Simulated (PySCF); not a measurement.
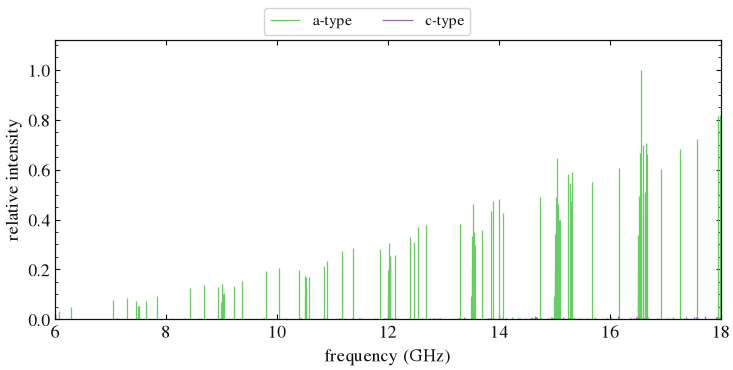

C₆H₉ClO, SMILES C#C[C@H](Cl)COCC. Simulated rotational absorption lines between 6 and 18 GHz at 10 K: rigid rotor with the equilibrium constants and dipole of one optimised conformer (PBE0-D3(BJ)/def2-SVP, PySCF), commonest isotopes; no centrifugal distortion, hyperfine structure, internal rotation or nuclear-spin weights; lines within 1 MHz of each other are summed. Lines of different type are drawn apart.

Question: What are the rotational constants, and what kind of rotor is it?

Answer: Rotational constants A, B, C = 2.848, 0.8293, 0.6678 GHz; Ray's κ = −0.85, an asymmetric top on the prolate side.

Question: Which dipole components drive the lines?

Answer:
|μa|, |μb|, |μc| = 1.92, 0.09, 0.38 D; a-type lines carry 98 % of the intensity in this range.

Known limits of this run: coarse grid, loose stop and no frequency check, small forces are noise and the end may be a saddle.

The PBE0-D3(BJ)/def2-SVP geometry optimisation behind this (17 atoms in its input) needed 2.4 min on one thread of AMD EPYC, with a peak memory of 0.65 GiB. The host was shared with other jobs.
